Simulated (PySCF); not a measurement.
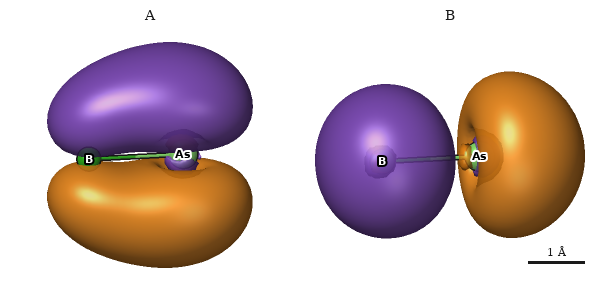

Figure. BAs (charge −1, doublet). Two frontier β-spin orbitals, each drawn at the value that holds 80 % of its norm (orange and purple are the two phases), in no order; of a degenerate pair one member is drawn.

These are results of PBE0/def2-TZVPPD, non-relativistic Hamiltonian with scalar-relativistic core potentials where named, at a bond length of 1.799 Å in PySCF 2.14.0, not measurements.

Name the orbitals and rank them from lowest to highest energy.

Orbital B: σ, occupied in this spin, −3.34 eV; shared between the atoms (B 40 %, As 60 %).
Orbital A: π, occupied in this spin, −0.50 eV; mainly on As (60 %).
